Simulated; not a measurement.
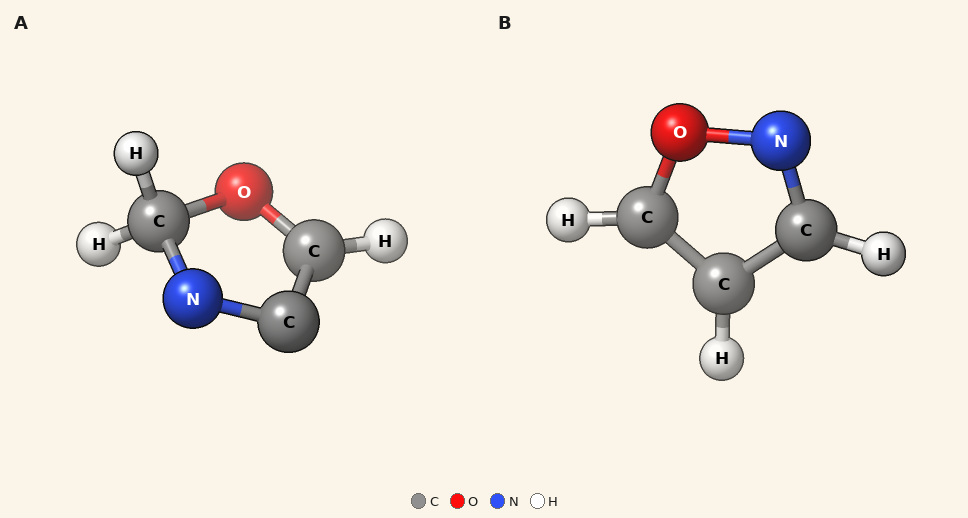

Distant atoms are faded towards the background colour. The computed structure is the end point of a PBE0-D4/def2-TZVP optimisation.

Are A and B the same structure? If not, how do they differ?

No. They are constitutional isomers of C3H3NO: A is C1=COCN=1, B is c1cnoc1

Of two timed runs behind this (PBE0-D4/def2-TZVP relaxation), the shorter needed 10 s of wall time and the longer 36 s, on 2 to 4 threads of Arm Neoverse V1 or Arm Neoverse V2. Shared hosts; development build.
